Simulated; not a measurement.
## Single-point calculation, with input and output: SiHCl$_{2}$

- system: SiHCl$_{2}$, multiplicity 2
- method: PBE0/def2-SVP, UKS, dispersion D4

The geometry was optimised with PBE0/def2-SVP.

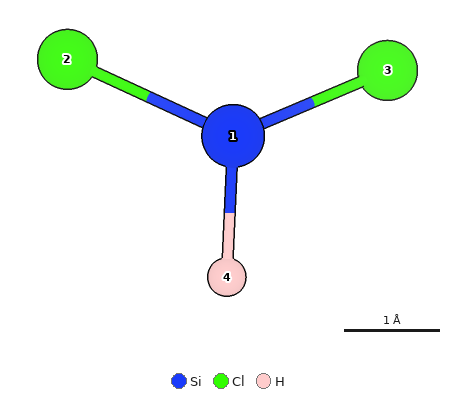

Figure 1. The input geometry (ball-and-stick view, seen at a tilt; atoms are numbered from 1 in the order of the input). Bond lengths as drawn: Cl–Si 2.06 Å and H–Si 1.50 Å.

## Summary

```json
{"quantity": "outcome", "value": "converged"}
{"quantity": "total energy", "value": "−1209.736946 hartree"}
{"quantity": "SCF energy", "value": "−1209.733441 hartree"}
{"quantity": "dispersion energy", "value": "−0.003505 hartree"}
{"quantity": "basis functions", "value": "59"}
{"quantity": "⟨S²⟩", "value": "0.752"}
{"quantity": "SCF solution under orbital rotations", "value": "stable"}
{"quantity": "hardware", "value": "1 thread of Arm Neoverse V2, 24 GiB of memory available, shared host"}
{"quantity": "wall time", "value": "1.9 s"}
{"quantity": "peak memory", "value": "0.13 GiB"}
```

## Input
```yaml
basis:
  gaussian:
    orbitals: def2-SVP
crystal:
  periodic: [false, false, false]
  atoms:
    - {symbol: Si, position_ang: [-0.057359, -0.017026, 0.077089]}
    - {symbol: Cl, position_ang: [0.017870, 1.968318, -0.482145]}
    - {symbol: Cl, position_ang: [-0.486421, -1.202075, -1.557399]}
    - {symbol: H, position_ang: [-1.165020, -0.177787, 1.070566]}
magnetization:
  spin_polarized: true
  initial_magnetization: 1
hamiltonian:
  xc: pbe0
  dispersion: d4
```

Command:
```bash
dft run molecule.yaml --threads 1 --pin off --max-ram 3480MiB --events-out events.jsonl --progress --plain --runs-dir runs
```

## What the program printed
```
Functional definition: PBE0
  name "PBE0"
  parameter a = 0.25
  parameter kappa = 0.804
  parameter beta = 0.06672455060314922
  exchange = (1 - a)*pbe_x(kappa = kappa, mu = beta*pi^2/3) + a*exact_x
  correlation = pbe_c(beta = beta)
538 factors; integrals over basis functions are off by at most 9.9e-4 eV
mean field evaluation 1: about -32918.1099 eV, gradient 7.8e0 eV
mean field evaluation 2: about -32918.1965 eV, gradient 7.3e0 eV
mean field evaluation 4: about -32918.4976 eV, gradient 2.7e-1 eV
mean field evaluation 8: about -32918.5239 eV, gradient 2.3e-2 eV
mean field evaluation 16: about -32918.5239 eV, gradient 3.5e-5 eV
mean field -32918.52390548 eV, -1209.7334405495 hartree, gradient 3.5e-5 eV, S^2 0.751820; 0 other end points of the search recorded, 0 dependent functions left out
reference -32918.52392470 eV, -1209.7334412558 hartree; 25, 24 occupied and 34, 35 virtual orbitals, 538 factors
Total energy: -32918.61930686 eV, -1209.7369464856 hartree
```
